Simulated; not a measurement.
CF/CF (chair bilayer), computed twice by G0W0.

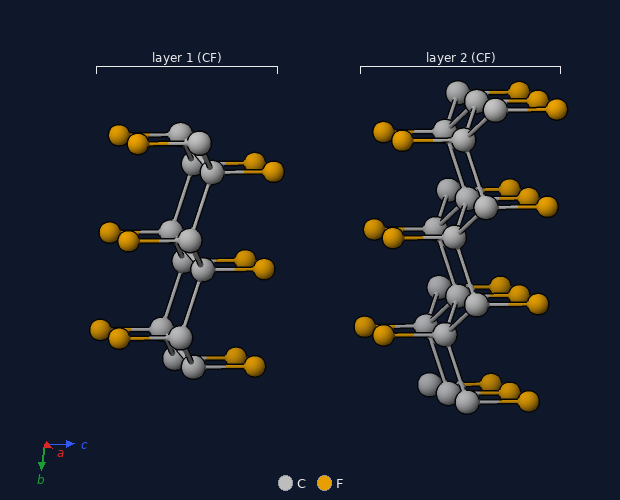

The structure (carbon light grey, fluorine orange). 2×3×1 cells are drawn. Some periodic images of atoms are drawn too.

The cell holds 8 atoms: 4 C and 4 F. Its edges and angles: a = 2.578 Å, b = 2.578 Å, c = 41.400 Å, α = 90.0°, β = 90.0°, γ = 120.0°. Regions: layer 1 (CF), 4 atoms (2 C and 2 F); layer 2 (CF), 4 atoms (2 C and 2 F). Vacuum lies along c.

```xyz
8
Lattice="2.5775 0.0000 0.0000 -1.2888 2.2322 0.0000 0.0000 0.0000 41.4000" Properties=species:S:1:pos:R:3
C     0.0000    1.4881   18.0140
C     1.2888    0.7441   17.5207
F     0.0000    1.4881   19.3772
F     1.2888    0.7441   16.1572
C     0.0000    0.0000   23.8793
C     1.2888    0.7441   23.3860
F     0.0000    0.0000   25.2428
F     1.2888    0.7441   22.0228
```

The structure was relaxed with PBEsol-D3(BJ). The runs that relaxed it are not among those shown.

The first (start PBEsol, 6×6×1 mesh, 220 empty bands, screening to 55 eV, PAW set soft_1 files; 4 threads of Arm Neoverse V2, shared host) gave, on its mesh: starting gap 2.95 eV, G0W0 gap 6.27 eV, mean of 1 + 4πα/V (set by the cell height) 1.47, 43 s.

**Question.** The second changes empty bands from 220 to 88 and screening cutoff (eV) from 55.0 to 30. What does it give?

It gave: starting gap 2.95 eV, G0W0 gap 6.64 eV, mean of 1 + 4πα/V (set by the cell height) 1.47, 14 s. The G0W0 gap moves by +0.37 eV, +0.00 eV from the start and +0.37 eV from the correction. Σc changes by −0.12 eV at the valence top and +0.26 eV at the conduction bottom, and Σx − Vxc between them by +0.0001 eV.

Limits: not at the basis limit; coarse mesh for a sheet.

[Paths, hosts, dates, memory and timing lines, banners, echoed tables and standing remarks are left out of the program output.]

[Logs are printed without paths, hosts, clocks, repeated set-up lines and the standing remarks that a program may print on its own settings, such as how far it seeks lower states.]

[Runs of the session that timed out or met a known fault of the program may be left out.]

[Cells called generated may have been cut or substituted from an entry of the Crystallography Open Database or the Materials Project.]

[Hosts, paths, dates, database ids (printed as entryN), source tags and the programs' standing remarks are cut or masked in the printed files.]
